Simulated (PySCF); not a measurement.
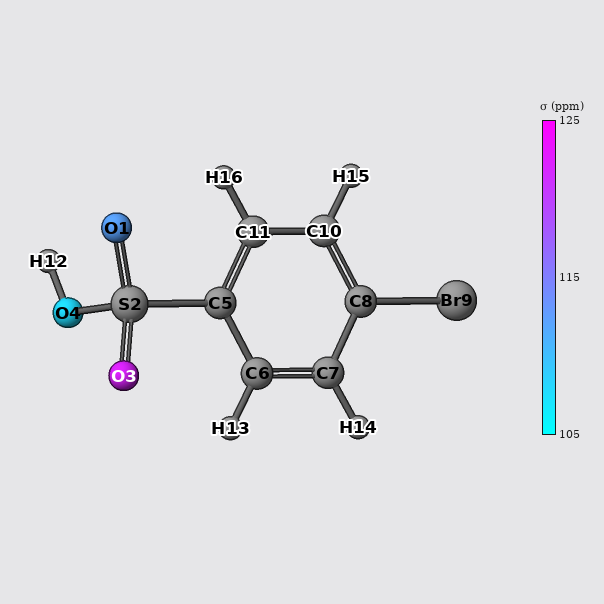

Atoms are coloured by their isotropic NMR shieldings (O only, the others grey). The computed structure is the end point of a PBE0-D3(BJ)/def2-SVP optimisation. No frequency run is at hand to confirm it as a minimum. Level of theory: GIAO PBE0/pcSseg-1 NMR shielding, non-relativistic, IEF-PCM dimethylsulfoxide (PySCF 2.14.0).

List the isotropic NMR shieldings of the O atoms.

```json
{"atom": "O1", "σ (ppm)": "112.1"}
{"atom": "O3", "σ (ppm)": "122.2"}
{"atom": "O4", "σ (ppm)": "107.7"}
```

Run time: the PBE0/pcSseg-1 NMR shielding run behind this (16 atoms in its input) took 2.5 min of wall time on one thread (processor not recorded).
